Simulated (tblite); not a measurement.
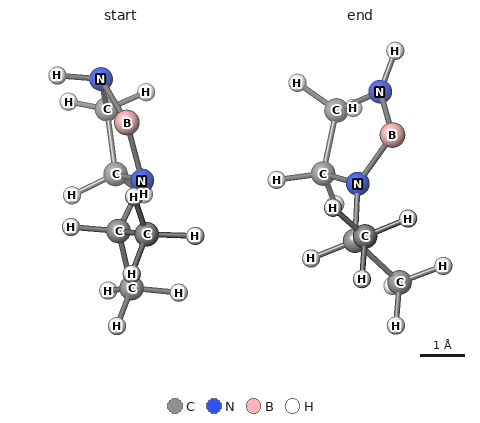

The structure of C5H12BN2 (multiplicity 2) before (left) and after (right) a relaxation, at one scale.

Style: ball-and-stick. Shown from a free direction.

These are results of GFN2-xTB geometry optimisation, gas phase in tblite 0.8.0, not measurements. 

What changed between the two?

Answer. An H atom moves most after the best rigid fit: 2.39 Å. By element the largest moves are H 2.39 Å, N 0.98 Å, C 0.77 Å, B 0.70 Å. Among the contacts that change: B–N 1.514 → 1.405 Å, C–N 1.490 → 1.442 Å, C–H 1.125 → 1.087 Å, H–N 1.033 → 1.004 Å. Bond angles that change, for instance: B–N–H 106.8° → 131.4°, C–N–B 112.9° → 131.3°, B–N–C 100.6° → 111.0°. After 116 geometry steps the energy has fallen by 1.251 eV. The run took 0.78 s on 1 thread of Arm Neoverse V1, with other jobs on the host.
